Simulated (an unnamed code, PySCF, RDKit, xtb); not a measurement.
# Solving C2HAlNaO, step by step, part 2 of 2

Given the formula C2HAlNaO (odd number of electrons) and nothing else, which arrangement of the atoms is the most stable in the gas at 298.15 K, and what are its properties?

xtb, the unnamed code and PySCF; isolated molecules.

**10. The final energy**

Single points at CCSD(T)/def2-SVP + MP2/def2-TZVPP - MP2/def2-SVP on the refined geometries decide the order.

c609b, CCSD(T)/def2-SVP:

The input, input.yaml:

```yaml
basis:
  gaussian: {orbitals: def2-SVP}
crystal:
  periodic: [false, false, false]
  atoms:
    - symbol: C
      position_ang: [-1.659901, -0.713466, -0.690759]
    - symbol: C
      position_ang: [-0.493619, -0.619268, -1.039791]
    - symbol: Al
      position_ang: [1.405511, -0.478317, -1.407244]
    - symbol: Na
      position_ang: [4.135959, -0.199764, -3.153835]
    - symbol: O
      position_ang: [2.137777, -0.340083, -2.906227]
    - symbol: H
      position_ang: [-2.687593, -0.794727, -0.411138]
scf: {omitted_lower_state_checks: [cluster_reference]}
correlation: {method: ccsd_t, frozen_orbitals: {H: 0, O: 1, C: 1, Al: 5, Na: 1}}
magnetization: {spin_polarized: true, initial_magnetization: 1}
```

Command:

```console
$ dft run input.yaml --threads 1 --pin off --max-ram 2610MiB --events-out events.jsonl --progress --plain --runs-dir runs
```

The program printed, shortened:

```text
Warning: RAYON_NUM_THREADS=1 ignored (pool sized by the plan → 1); use --threads N
Functional definition: HF
  name "HF"
[...]
763 factors; integrals over basis functions are off by at most 1.3e-3 eV
[...]
mean field -15093.71241006 eV, -554.6837001841 hartree, gradient 8.8e-6 eV, S^2 0.759454; 3 other end points of the search recorded, 0 dependent functions left out
9 core orbitals not correlated: weight in the atoms' cores, before any rotation towards them, 1.000 or more for the frozen orbitals, at most 0.000 for the correlated occupied ones
reference -15093.71241006 eV, -554.6837001841 hartree; 14, 13 occupied and 57, 58 virtual orbitals, 763 factors
second order -13.42227054 eV of doubles, -0.00000000 eV of singles
cycle   1  -13.10756070 eV  change    3.1e-1 eV  update   1.4e-1
[...]
cycle  13  -13.76103458 eV  change   -1.1e-5 eV  update   1.7e-5
perturbative correction -0.57110423 eV, -0.0209876932 hartree
Total energy: -15108.04454887 eV, -555.2103965706 hartree
Checks for a lower state left out: cluster_reference
```

Wall time 18 s (1 thread of Arm Neoverse V2, shared host).

**11. c609b at MP2/def2-TZVPP**

The input, input.yaml:

```yaml
crystal:
  periodic: [false, false, false]
  atoms:
    - {symbol: C, position_ang: [-1.659901, -0.713466, -0.690759]}
    - {symbol: C, position_ang: [-0.493619, -0.619268, -1.039791]}
    - {symbol: Al, position_ang: [1.405511, -0.478317, -1.407244]}
    - {symbol: Na, position_ang: [4.135959, -0.199764, -3.153835]}
    - {symbol: O, position_ang: [2.137777, -0.340083, -2.906227]}
    - {symbol: H, position_ang: [-2.687593, -0.794727, -0.411138]}
basis:
  gaussian:
    orbitals: def2-TZVPP
correlation:
  method: mp2
  frozen_orbitals: {H: 0, O: 1, C: 1, Al: 5, Na: 1}
magnetization:
  spin_polarized: true
  initial_magnetization: 1
```

Command:

```console
$ dft run input.yaml --threads 1 --pin off --max-ram 2610MiB --events-out events.jsonl --progress --plain --runs-dir runs
```

The program printed, shortened:

```text
Warning: RAYON_NUM_THREADS=1 ignored (pool sized by the plan → 1); use --threads N
Functional definition: HF
  name "HF"
[...]
1213 factors; integrals over basis functions are off by at most 1.2e-3 eV
[...]
mean field -15102.70922864 eV, -555.0143271686 hartree, gradient 1.5e-6 eV, S^2 0.758734; 4 other end points of the search recorded, 0 dependent functions left out
9 core orbitals not correlated: weight in the atoms' cores, before any rotation towards them, 1.000 or more for the frozen orbitals, at most 0.000 for the correlated occupied ones
reference -15102.70922864 eV, -555.0143271686 hartree; 14, 13 occupied and 158, 159 virtual orbitals, 1213 factors
second order -21.00140657 eV of doubles, -0.00000000 eV of singles
Total energy: -15123.71063521 eV, -555.7861146247 hartree
```

Wall time 16 s (1 thread of Arm Neoverse V2, shared host).

**12. c262a at CCSD(T)/def2-SVP**

The input, input.yaml:

```yaml
crystal:
  periodic: [false, false, false]
  atoms:
    - symbol: C
      position_ang: [-0.169352, 0.052569, -0.605668]
    - symbol: C
      position_ang: [0.899759, -0.236194, -1.140113]
    - symbol: Al
      position_ang: [2.061317, -1.622374, -3.408754]
    - symbol: Na
      position_ang: [-1.070821, -1.280438, -2.637828]
    - symbol: O
      position_ang: [1.896865, -0.620089, -1.819242]
    - symbol: H
      position_ang: [-0.821370, 0.483021, 0.121237]
basis:
  gaussian:
    orbitals: def2-SVP
magnetization:
  spin_polarized: true
  initial_magnetization: 1
correlation:
  method: ccsd_t
  frozen_orbitals: {H: 0, O: 1, C: 1, Al: 5, Na: 1}
scf:
  omitted_lower_state_checks: [cluster_reference]
```

Command:

```console
$ dft run input.yaml --threads 1 --pin off --max-ram 2610MiB --events-out events.jsonl --progress --plain --runs-dir runs
```

The program printed, shortened:

```text
Warning: RAYON_NUM_THREADS=1 ignored (pool sized by the plan → 1); use --threads N
Functional definition: HF
  name "HF"
[...]
766 factors; integrals over basis functions are off by at most 6.9e-4 eV
[...]
mean field -15093.01983526 eV, -554.6582485297 hartree, gradient 1.9e-6 eV, S^2 0.793546; 6 other end points of the search recorded, 0 dependent functions left out
9 core orbitals not correlated: weight in the atoms' cores, before any rotation towards them, 1.000 or more for the frozen orbitals, at most 0.000 for the correlated occupied ones
reference -15093.01983526 eV, -554.6582485297 hartree; 14, 13 occupied and 57, 58 virtual orbitals, 766 factors
second order -13.11069798 eV of doubles, -0.00000000 eV of singles
cycle   1  -13.04822662 eV  change    6.2e-2 eV  update   1.2e-1
[...]
cycle  12  -13.68963427 eV  change   -8.9e-6 eV  update   2.9e-5
perturbative correction -0.56330464 eV, -0.0207010637 hartree
Total energy: -15107.27277418 eV, -555.1820343737 hartree
Checks for a lower state left out: cluster_reference
```

It took 18 s on 1 thread of Arm Neoverse V2, shared host.

**13. Putting it together**

Energies in kcal/mol from c609b; G adds the thermal terms to the CCSD(T)/def2-SVP + MP2/def2-TZVPP - MP2/def2-SVP energy.

```
label                    SMILES     spin  B3LYP/6-31G*  HF/def2-SVP  MP2/def2-SVP  CCSD(T)/def2-SVP + MP2/def2-TZVPP - MP2/def2-SVP     G  share at equilibrium     T1
c609b      [CH][C][Al][O][Na] ‡  doublet           0.0          0.0           0.0                                               0.0   0.0               100.0 %  0.021
c635a  [CH]1[Al][O]2[Na][C]12 ‡  doublet          13.9         27.8          24.5                                              21.6  23.2               < 0.1 %  0.026
c262a  [CH]1[C]2[O][Al][Na]12 ‡  doublet          12.1         16.0          23.2                                              23.2  24.1               < 0.1 %  0.020
```

‡ marks the bonded skeleton alone, with all bonds drawn single: no Lewis structure was assigned that passes a check against the bond lengths.

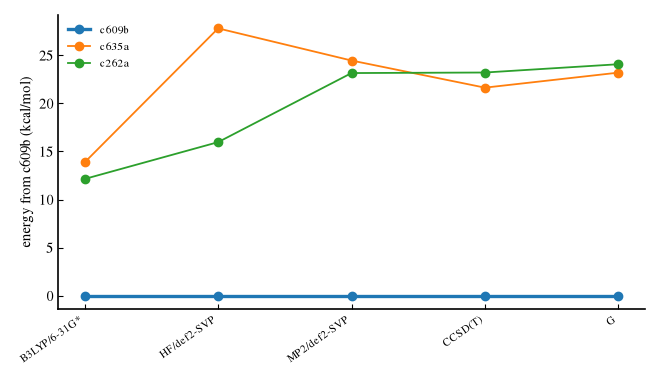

The finalists at each level, measured from c609b.

Lowest found: c609b, `[CH][C][Al][O][Na]` ‡, a doublet of point group Cs. Bond lengths: C1–C2 1.221 Å, C2–Al3 1.939 Å, Al3–O5 1.674 Å, Na4–O5 2.018 Å, C1–H6 1.068 Å. Angles: C1–C2–Al3 174.3°, C2–Al3–O5 127.2°, Al3–O5–Na4 123.3°, C2–C1–H6 178.6°.

```xyz
6

C    -1.6599   -0.7135   -0.6908
C    -0.4936   -0.6193   -1.0398
Al    1.4055   -0.4783   -1.4072
Na    4.1360   -0.1998   -3.1538
O     2.1378   -0.3401   -2.9062
H    -2.6876   -0.7947   -0.4111
```

‡ marks the bonded skeleton alone, with all bonds drawn single: no Lewis structure was assigned that passes a check against the bond lengths.

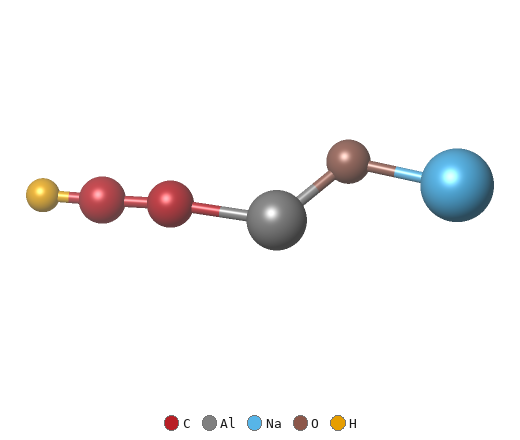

The lowest structure found, seen from a chosen angle (carbon red, aluminium grey, sodium blue, oxygen brown, hydrogen amber).

**14. Density, orbitals and dipole (PBE0/def2-TZVPD)**

The input, input.yaml:

```yaml
crystal:
  periodic: [false, false, false]
  atoms:
    - symbol: C
      position_ang: [-1.659901, -0.713466, -0.690759]
    - symbol: C
      position_ang: [-0.493619, -0.619268, -1.039791]
    - symbol: Al
      position_ang: [1.405511, -0.478317, -1.407244]
    - symbol: Na
      position_ang: [4.135959, -0.199764, -3.153835]
    - symbol: O
      position_ang: [2.137777, -0.340083, -2.906227]
    - symbol: H
      position_ang: [-2.687593, -0.794727, -0.411138]
basis:
  gaussian: {orbitals: def2-TZVPD}
magnetization: {spin_polarized: true, initial_magnetization: 1}
hamiltonian: {xc: pbe0}
output: {forces: true, orbitals: {seedname: orbitals}}
```

Command:

```console
$ dft run input.yaml --threads 1 --pin off --max-ram 2610MiB --events-out events.jsonl --progress --plain --runs-dir runs
```

The program printed, shortened:

```text
Warning: RAYON_NUM_THREADS=1 ignored (pool sized by the plan → 1); use --threads N
Functional definition: PBE0
  name "PBE0"
[...]
1207 factors; their error is unknown
[...]
mean field -15140.87920324 eV, -556.4170478624 hartree, gradient 3.7e-5 eV, S^2 0.753743; 0 other end points of the search recorded, 0 dependent functions left out
[...]
reference -15140.87925512 eV, -556.4170497692 hartree; 23, 22 occupied and 178, 179 virtual orbitals, 1207 factors
[...]
Atom 1 at    -0.493619    -0.619268    -1.039791 Å, force    -0.690094    -0.056209     0.213203 eV/Å
Atom 2 at     1.405511    -0.478317    -1.407244 Å, force     0.167362     0.044781    -0.555669 eV/Å
Atom 3 at     4.135959    -0.199764    -3.153835 Å, force     0.051807     0.005456    -0.036295 eV/Å
Atom 4 at     2.137777    -0.340083    -2.906227 Å, force    -0.281335    -0.054934     0.605813 eV/Å
Atom 5 at    -2.687593    -0.794727    -0.411138 Å, force     0.062345     0.003767     0.001514 eV/Å
Dipole moment:     1.596973     0.127857    -0.453009 e Å
```

Run time: 18 s. Hardware: 1 thread of Arm Neoverse V2, shared host; peak memory 0.55 GiB.

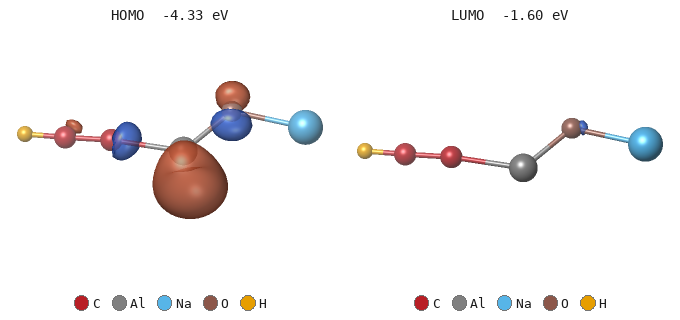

Frontier orbitals of this run (spin up), surfaces at ±0.2 Å^-3/2.

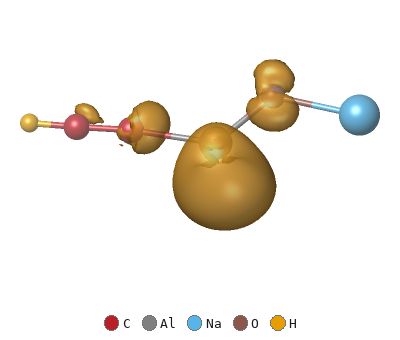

Spin density, surfaces at ±0.03 e/Å³.

**15. Frequencies after a tight-binding relaxation (GFN2-xTB)**

The input, start.xyz:

```xyz
6
c609b
C     -1.659901    -0.713466    -0.690759
C     -0.493619    -0.619268    -1.039791
Al     1.405511    -0.478317    -1.407244
Na     4.135959    -0.199764    -3.153835
O      2.137777    -0.340083    -2.906227
H     -2.687593    -0.794727    -0.411138
```

Command:

```console
$ xtb start.xyz --gfn 2 --ohess tight --uhf 1
```

The program printed, shortened:

```text
[...]
         ::                     SUMMARY                     ::
         :::::::::::::::::::::::::::::::::::::::::::::::::::::
         :: total energy             -10.122137549417 Eh    ::
         :: gradient norm              0.000246844253 Eh/a0 ::
         :: HOMO-LUMO gap              2.068435176012 eV    ::
         ::.................................................::
         :: SCC energy               -10.286885630050 Eh    ::
         :: -> isotropic ES            0.091639335497 Eh    ::
         :: -> anisotropic ES          0.012848600586 Eh    ::
         :: -> anisotropic XC          0.000955962095 Eh    ::
         :: -> dispersion             -0.002477822070 Eh    ::
         :: repulsion energy           0.164748080633 Eh    ::
         :: add. restraining           0.000000000000 Eh    ::
         :: total charge              -0.000000000000 e     ::
         :::::::::::::::::::::::::::::::::::::::::::::::::::::
[...]
          | TOTAL ENERGY              -10.122137549354 Eh   |
          | TOTAL ENTHALPY            -10.093004430691 Eh   |
          | TOTAL FREE ENERGY         -10.133522070641 Eh   |
          | GRADIENT NORM               0.000246900860 Eh/α |
[...]
```

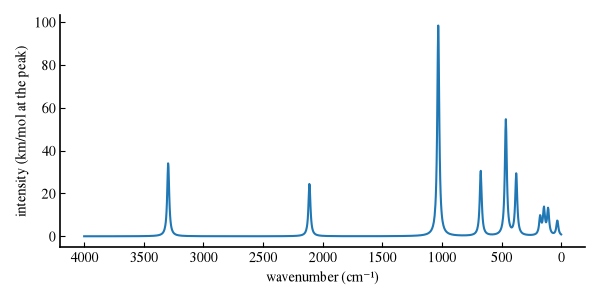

Harmonic infrared spectrum, unscaled, lines broadened by 10 cm⁻¹.

**16. Electronic excitations (TD-PBE0/def2-SVPD)**

The input, geometry.xyz:

```xyz
6
C2HAlNaO
C     -1.659901    -0.713466    -0.690759
C     -0.493619    -0.619268    -1.039791
Al     1.405511    -0.478317    -1.407244
Na     4.135959    -0.199764    -3.153835
O      2.137777    -0.340083    -2.906227
H     -2.687593    -0.794727    -0.411138
```

The input, calc.py:

```python
# C2HAlNaO
from pyscf import gto, dft, tdscf

mol = gto.M(
    atom='geometry.xyz',
    verbose=3,
    spin=1,
    max_memory=1860,
    charge=0,
    basis='def2-svpd',
)

calc0 = dft.UKS(mol, xc='pbe0')
calc0 = calc0.density_fit(auxbasis='def2-universal-jkfit')
calc0.max_cycle = 100
calc0.grids.level = 2
calc0.kernel()
if not calc0.converged:
    calc0 = calc0.newton().run(calc0.mo_coeff, calc0.mo_occ)

energy = calc0.e_tot
print('E(%s) = %.9f' % ('PBE0', energy))

td = tdscf.TDA(calc0)
td.nstates = 5
td.kernel()
td.analyze()
roots = td.e * 27.211386
osc = td.oscillator_strength()
print('state   eV      nm      f')
for i, (w, f) in enumerate(zip(roots, osc), 1):
    print('%3d %9.4f %8.1f %9.5f' % (i, w, 1239.842 / w, f))
```

Command:

```console
$ OMP_NUM_THREADS=1 python calc.py
```

The program printed:

```text
WARN: HOMO -0.172360432394196 >= LUMO -0.172360432394195

converged SCF energy = -556.104467891985  <S^2> = 0.75348218  2S+1 = 2.0034792
E(PBE0) = -556.104467892
Excitation energies (eV)
[1.86045098 2.41567756 3.4314184  3.53412186 3.5663152 ]

** Excitation energies and oscillator strengths **
state   eV      nm      f
  1    1.8605    666.4   0.05197
  2    2.4157    513.2   0.04585
  3    3.4314    361.3   0.07099
  4    3.5341    350.8   0.02717
  5    3.5663    347.7   0.00749
```

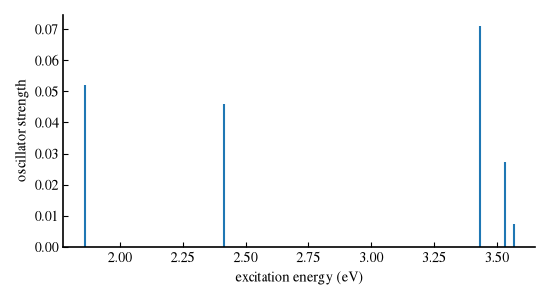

Vertical excitations as sticks.

The roots found:

```
excited state  energy (eV)  strength
            1        1.860    0.0520
            2        2.416    0.0459
            3        3.431    0.0710
            4        3.534    0.0272
            5        3.566    0.0075
```

**17. The cation at the same geometry (PBE0/def2-TZVPD)**

The input, input.yaml:

```yaml
crystal:
  periodic: [false, false, false]
  atoms:
    - {symbol: C, position_ang: [-1.659901, -0.713466, -0.690759]}
    - {symbol: C, position_ang: [-0.493619, -0.619268, -1.039791]}
    - {symbol: Al, position_ang: [1.405511, -0.478317, -1.407244]}
    - {symbol: Na, position_ang: [4.135959, -0.199764, -3.153835]}
    - {symbol: O, position_ang: [2.137777, -0.340083, -2.906227]}
    - {symbol: H, position_ang: [-2.687593, -0.794727, -0.411138]}
basis:
  gaussian:
    orbitals: def2-TZVPD
total_charge: 1
hamiltonian:
  xc: {name: PBE0}
```

Command:

```console
$ dft run input.yaml --threads 1 --pin off --max-ram 2610MiB --events-out events.jsonl --progress --plain --runs-dir runs
```

The program printed, shortened:

```text
Warning: RAYON_NUM_THREADS=1 ignored (pool sized by the plan → 1); use --threads N
Functional definition: PBE0
  name "PBE0"
[...]
1207 factors; their error is unknown
[...]
mean field -15134.60244902 eV, -556.1863813993 hartree, gradient 2.0e-5 eV, S^2 0.000000; 0 other end points of the search recorded, 0 dependent functions left out
reference -15134.60248496 eV, -556.1863827201 hartree; 22, 22 occupied and 179, 179 virtual orbitals, 1207 factors
Total energy: -15134.60248496 eV, -556.1863827201 hartree
```

Run time: 6.9 s. Hardware: 1 thread of Arm Neoverse V2, shared host.

Difference from the parent: 6.28 eV. Only this spin of the product was run; a higher spin can lie lower.

**18. The anion at the same geometry (PBE0/def2-TZVPD)**

The input, input.yaml:

```yaml
basis:
  gaussian: {orbitals: def2-TZVPD}
crystal:
  periodic: [false, false, false]
  atoms:
    - symbol: C
      position_ang: [-1.659901, -0.713466, -0.690759]
    - symbol: C
      position_ang: [-0.493619, -0.619268, -1.039791]
    - symbol: Al
      position_ang: [1.405511, -0.478317, -1.407244]
    - symbol: Na
      position_ang: [4.135959, -0.199764, -3.153835]
    - symbol: O
      position_ang: [2.137777, -0.340083, -2.906227]
    - symbol: H
      position_ang: [-2.687593, -0.794727, -0.411138]
total_charge: -1
magnetization: {spin_polarized: false, initial_magnetization: 0}
hamiltonian: {xc: {name: PBE0}}
scf: {lower_state_search: off}
```

Command:

```console
$ dft run input.yaml --threads 1 --pin off --max-ram 2610MiB --events-out events.jsonl --progress --plain --runs-dir runs
```

The program printed, shortened:

```text
Warning: RAYON_NUM_THREADS=1 ignored (pool sized by the plan → 1); use --threads N
Functional definition: PBE0
  name "PBE0"
[...]
1207 factors; their error is unknown
[...]
mean field -15141.41786335 eV, -556.4368432565 hartree, gradient 3.6e-6 eV, S^2 0.000000; 0 other end points of the search recorded, 0 dependent functions left out
reference -15141.41790221 eV, -556.4368446846 hartree; 23, 23 occupied and 178, 178 virtual orbitals, 1207 factors
Total energy: -15141.41790221 eV, -556.4368446846 hartree
Checks for a lower state left out: stability, starts, cluster_reference, orbital_swaps, neighbouring_geometries, increment
```

It took 4.2 s on 1 thread of Arm Neoverse V2, shared host.

Parent less the species with the added electron: 0.54 eV.

**19. The quartet at the same geometry (PBE0/def2-TZVPD)**

The input, input.yaml:

```yaml
crystal:
  periodic: [false, false, false]
  atoms:
    - {symbol: C, position_ang: [-1.659901, -0.713466, -0.690759]}
    - {symbol: C, position_ang: [-0.493619, -0.619268, -1.039791]}
    - {symbol: Al, position_ang: [1.405511, -0.478317, -1.407244]}
    - {symbol: Na, position_ang: [4.135959, -0.199764, -3.153835]}
    - {symbol: O, position_ang: [2.137777, -0.340083, -2.906227]}
    - {symbol: H, position_ang: [-2.687593, -0.794727, -0.411138]}
basis:
  gaussian:
    orbitals: def2-TZVPD
total_charge: 0
magnetization:
  spin_polarized: true
  initial_magnetization: 3
hamiltonian:
  xc: {name: PBE0}
```

Command:

```console
$ dft run input.yaml --threads 1 --pin off --max-ram 2610MiB --events-out events.jsonl --progress --plain --runs-dir runs
```

The program printed, shortened:

```text
Warning: RAYON_NUM_THREADS=1 ignored (pool sized by the plan → 1); use --threads N
Functional definition: PBE0
  name "PBE0"
[...]
1207 factors; their error is unknown
[...]
mean field -15136.70272318 eV, -556.2635650512 hartree, gradient 9.2e-6 eV, S^2 3.754265; 7 other end points of the search recorded, 0 dependent functions left out
reference -15136.70276799 eV, -556.2635666981 hartree; 24, 21 occupied and 177, 180 virtual orbitals, 1207 factors
Total energy: -15136.70276799 eV, -556.2635666981 hartree
```

It took 3 min on 1 thread of Arm Neoverse V2, shared host; peak memory 0.79 GiB.

It lies 4.18 eV above the doublet.

**20. What came out**

What follows sums up all 2 parts.

| quantity | value |
| --- | --- |
| lowest structure found | [CH][C][Al][O][Na] ‡, doublet, Cs |
| next finalist | [CH]1[Al][O]2[Na][C]12 ‡, doublet, 23.2 kcal/mol higher in G |
| share at equilibrium, among the finalists | 100.0 % |
| funnel | 102 starts, 45 minima at GFN2-xTB, 11 screening runs, 2 rescued, 6 relaxed, 3 ranked |
| harmonic wavenumbers, lowest and highest (B3LYP/6-31G*) | 35 and 3468 cm⁻¹ |
| rotational constants, same geometry | 1.425, 0.03919, 0.03814 cm⁻¹ |
| dipole moment (PBE0/def2-TZVPD) | 8.00 D |
| HOMO energy (highest over α and β) (PBE0/def2-TZVPD) | -4.33 eV |
| LUMO energy (lowest over α and β) (PBE0/def2-TZVPD) | -1.67 eV |
| lowest excitation (TD-PBE0/def2-SVPD) | 1.86 eV (f = 0.052) |
| strongest of the states computed, same level | 3.43 eV (f = 0.071) |
| vertical ionisation energy (to the singlet cation) | 6.28 eV |
| vertical electron affinity | 0.54 eV |
| vertical quartet less doublet | +4.18 eV |

In words: The search ends on `[CH][C][Al][O][Na]` ‡. The margin of 23.2 kcal/mol over the next finalist is beyond the usual error of the last level; it says nothing of structures that weren't ranked. B3LYP/6-31G*, HF/def2-SVP and MP2/def2-SVP already put its bonding pattern lowest among the structures in one piece. 2 minima inside the window were never screened. The search is not exhaustive (a finite list of starts, one conformer a finalist), so a lower isomer can't be ruled out. Patterns outside the rules of the enumeration were met only by chance.

‡ marks the bonded skeleton alone, with all bonds drawn single: no Lewis structure was assigned that passes a check against the bond lengths.
